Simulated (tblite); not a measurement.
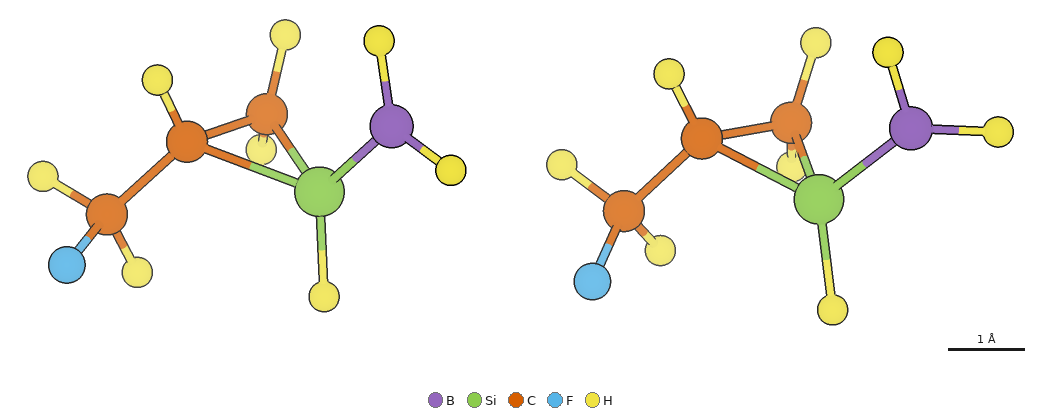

Two geometries of C$_{3}$H$_{8}$BFSi, drawn at one scale. One is the start of a relaxation, the other its converged end. The picture is a ball-and-stick view, seen at a tilt.

The calculation used GFN2-xTB geometry optimisation, gas phase in tblite. 

### Which one is relaxed?

The left one is the relaxed one. The largest move after the best rigid fit is that of an H atom, 1.14 Å. Largest moves by element: H 1.14 Å, Si 0.35 Å, F 0.35 Å, C 0.19 Å, B 0.03 Å. Among the contacts that change: C–Si 1.853 → 1.935 Å, C–Si 1.868 → 1.922 Å, B–Si 1.943 → 1.902 Å, C–H 1.113 → 1.080 Å. Among the angles between lasting bonds that change: C–Si–H 119.1° → 106.5°, B–Si–H 118.7° → 130.3°, C–Si–H 116.8° → 106.1°. The energy falls by 15.4 kcal/mol in 74 geometry steps.

The GFN2-xTB geometry optimisation behind this (14 atoms in its input) took 0.34 s on one thread of Arm Neoverse V2, with a peak memory of 0.18 GiB. The host was shared, so the time is rough.
